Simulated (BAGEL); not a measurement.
# SOF2 (thionyl fluoride): FCI/STO-3G (density fitting with qzvpp-jkfit)

Aim: the vertical singlet–triplet gap of SOF2 (thionyl fluoride) at FCI/STO-3G (density fitting with qzvpp-jkfit), from 2 runs. 

The calculation is run with BAGEL 1.2.2.

16 further runs of the same task are left out: 1 that didn't finish, 15 set aside as unsound or not needed.

## (1) Starting point

The species is SOF2 (4 atoms), meant as a singlet with charge 0. As SMILES, `O=S(F)F`. The shape is that of a PBE0-D4/def2-TZVP optimisation.

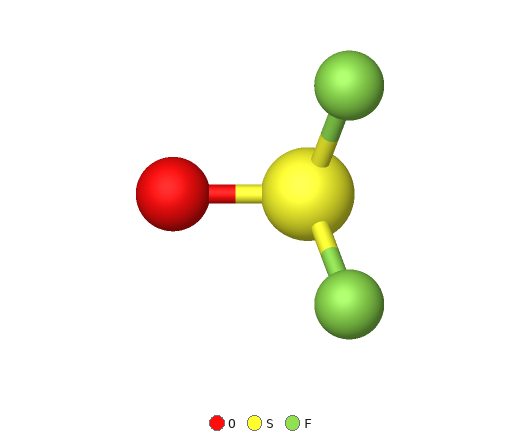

The structure, seen from a chosen angle (oxygen red, sulfur yellow, fluorine green).

## (2) A single-point energy at FCI/STO-3G (density fitting with qzvpp-jkfit)

Input file input.json:

```json
{ "bagel" : [

{
  "title" : "molecule",
  "basis" : "sto-3g",
  "df_basis" : "qzvpp-jkfit",
  "angstrom" : true,
  "geometry" : [
    { "atom" : "O", "xyz" : [       0.932400,       0.066600,      -1.017800 ] },
    { "atom" : "S", "xyz" : [      -0.151300,      -0.426200,      -0.245700 ] },
    { "atom" : "F", "xyz" : [      -1.124400,       0.804200,       0.000400 ] },
    { "atom" : "F", "xyz" : [       0.343300,      -0.444600,       1.263100 ] }
  ]
},

{
  "title" : "hf"
},

{
  "title" : "fci",
  "nstate" : 1,
  "ncore" : 8
}

]}
```

Run with:

```bash
$ BAGEL_NUM_THREADS=1 BAGEL input.json > input.out
```

The program printed:

```text
* using 1 threads per process

  ===============================================================
  ===============================================================

  *** Geometry ***

  { "atom" : "O", "xyz" : [      1.761981,      0.125856,     -1.923363 ] },
  { "atom" : "S", "xyz" : [     -0.285916,     -0.805401,     -0.464306 ] },
  { "atom" : "F", "xyz" : [     -2.124808,      1.519718,      0.000756 ] },
  { "atom" : "F", "xyz" : [      0.648743,     -0.840172,      2.386913 ] },

  Number of auxiliary basis functions:      359

  Since a DF basis is specified, we compute 2- and 3-index integrals:
    o Being stored without compression. Storage requirement is 0.002 GB

  Number of basis functions:       24
  Number of electrons      :       42

    * METHOD: MOLECULE                             0.09

  *** RHF ***

  === Nuclear Repulsion ===
   193.9295171332

[... 8 lines left out ...]
    * SCF iteration converged.
[... 1 line left out ...]
    * Permanent dipole moment:
[... 25 lines left out ...]
      0  0      -662.84015026     8.57e-04      1.14
      1  0      -662.95930534     4.58e-04      0.88
      2  0      -662.98372570     2.45e-04      0.92
[... 16 lines of this table left out ...]
     19  0      -662.99310812     1.44e-09      0.86
    ** throwing out 1 trial vectors **
     20  0      -662.99310812     6.27e-10      0.87
    ** throwing out 1 trial vectors **
     21  0      -662.99310812     2.98e-10      0.87
    ** throwing out 1 trial vectors **
     22  0      -662.99310812     1.60e-10      0.87
    ** throwing out 1 trial vectors **
     23  0 *    -662.99310812     7.56e-11      0.81

     * ci vector, state   0, <S^2> = 0.0000
       2222222222222...     0.9308807110
       22222222222.22..    -0.0984569483
       22222222222baab.     0.0697326820
       22222222222abba.     0.0697326820
       222222222222..2.    -0.0621319336
       222222222222a.b.    -0.0547500781
       222222222222b.a.    -0.0547500781
       2222222222ba2b.a     0.0537469088
       2222222222ab2a.b     0.0537469088
       22222222222a2b..     0.0505885323
       22222222222b2a..     0.0505885323

    * METHOD: FCI                                 21.39

  ===============================================================
```

It took 22 s on 1 thread of Intel Xeon 6975P-C (Granite Rapids), shared host; peak memory 0.8 GiB.

## (3) The triplet at the same level

Input file calc.json:

```json
{ "bagel" : [

{
  "title" : "molecule",
  "basis" : "sto-3g",
  "df_basis" : "qzvpp-jkfit",
  "angstrom" : true,
  "geometry" : [
    { "atom" : "O", "xyz" : [    0.932400,    0.066600,   -1.017800 ] },
    { "atom" : "S", "xyz" : [   -0.151300,   -0.426200,   -0.245700 ] },
    { "atom" : "F", "xyz" : [   -1.124400,    0.804200,    0.000400 ] },
    { "atom" : "F", "xyz" : [    0.343300,   -0.444600,    1.263100 ] }
  ]
},
{ "title" : "hf" },
{ "title" : "fci", "nstate" : 1, "charge" : 0, "ncore" : 8, "nspin" : 2 }

]}
```

Run with:

```bash
$ BAGEL_NUM_THREADS=1 BAGEL calc.json > calc.out
```

The program printed:

```text
* using 1 threads per process

  ===============================================================
  ===============================================================

  *** Geometry ***

  { "atom" : "O", "xyz" : [      1.761981,      0.125856,     -1.923363 ] },
  { "atom" : "S", "xyz" : [     -0.285916,     -0.805401,     -0.464306 ] },
  { "atom" : "F", "xyz" : [     -2.124808,      1.519718,      0.000756 ] },
  { "atom" : "F", "xyz" : [      0.648743,     -0.840172,      2.386913 ] },

  Number of auxiliary basis functions:      359

  Since a DF basis is specified, we compute 2- and 3-index integrals:
    o Being stored without compression. Storage requirement is 0.002 GB

  Number of basis functions:       24
  Number of electrons      :       42

    * METHOD: MOLECULE                             0.05

  *** RHF ***

  === Nuclear Repulsion ===
   193.9295171332

[... 8 lines left out ...]
    * SCF iteration converged.
[... 1 line left out ...]
    * Permanent dipole moment:
[... 65 lines left out ...]
     * ci vector, state   0, <S^2> = 2.0000
       222222222222aa..     0.9040830639
       22222222222a2.a.    -0.1688846433
       2222222222a2aa.b    -0.1156680902
       2222222222b2aa.a    -0.1086372516
       22222222222aa2..     0.0961005848
       2222a22222222.a.     0.0632274018
       22222222a222baa.     0.0603601768
       22222222b222aaa.     0.0559298165
       222222222222.a.a    -0.0553265382
       22222222a22a22..     0.0529823584
       22222222a222aab.    -0.0525753164
       222222222a22a.2.    -0.0514724371

    * METHOD: FCI                                 22.37

  ===============================================================
```

Run time: 23 s. Hardware: 1 thread of Intel Xeon 6975P-C (Granite Rapids), shared host; peak memory 0.57 GiB.

## (4) Outcome

Level: FCI/STO-3G (density fitting with qzvpp-jkfit), 8 core orbitals frozen.

| quantity | value |
| --- | --- |
| singlet: total energy | -662.99311 Eh |
| triplet: total energy | -662.79346 Eh |
| vertical energy of the triplet above the singlet | 5.433 eV |

What this shows: At this shape the triplet lies 5.43 eV (524 kJ/mol) above the singlet. In a minimal basis such a difference can be off by several eV, whatever the method.
